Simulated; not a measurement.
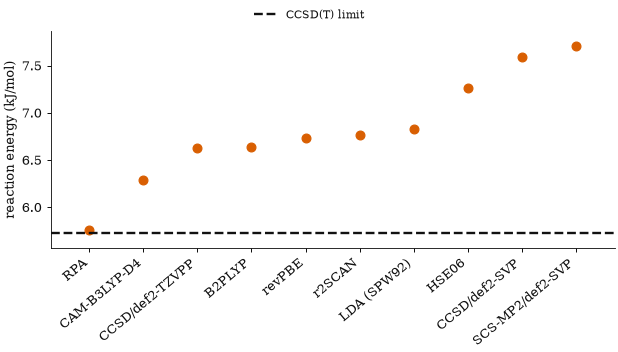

Electronic reaction energy of CH₇AlO₂Si ([CH3][AlH][O][SiH2]O) + SiH₃OF (O[SiH2]F) → Si₂H₅O₂F (O[SiH2]O[SiH2]F) + CH₅AlO ([CH3][AlH][OH]) (SMILES in brackets) at several levels (functionals in def2-TZVPP unless a basis is named), isolated molecules at PBE0-D4 triple-zeta geometries, minima by their frequencies, no zero-point or thermal terms. The line is frozen-core CCSD(T) at the basis limit (MP2 extrapolated from triple and quadruple zeta, plus CCSD(T) less MP2 in a smaller set). RPA and B2PLYP hold a correlation term that converges slowly with the basis, so part of the distance to the limit is basis error. No dispersion term is added to B2PLYP, revPBE, r2SCAN and HSE06. The distance of CCSD/def2-TZVPP, CCSD/def2-SVP and SCS-MP2/def2-SVP to the limit includes basis error.

Which level comes closest to the line (CCSD(T) limit), and which misses most?

Answer. Closest RPA (5.8 kJ/mol), against 5.7 kJ/mol; farthest SCS-MP2/def2-SVP (7.7 kJ/mol).

Give the values.

Answer.
```
           level  kJ/mol  less CCSD(T) limit
             RPA     5.8                 0.0
    CAM-B3LYP-D4     6.3                 0.6
 CCSD/def2-TZVPP     6.6                 0.9
          B2PLYP     6.6                 0.9
          revPBE     6.7                 1.0
          r2SCAN     6.8                 1.0
     LDA (SPW92)     6.8                 1.1
           HSE06     7.3                 1.5
   CCSD/def2-SVP     7.6                 1.9
SCS-MP2/def2-SVP     7.7                 2.0
   CCSD(T) limit     5.7                 0.0
```

Note: one conformer of each flexible molecule.
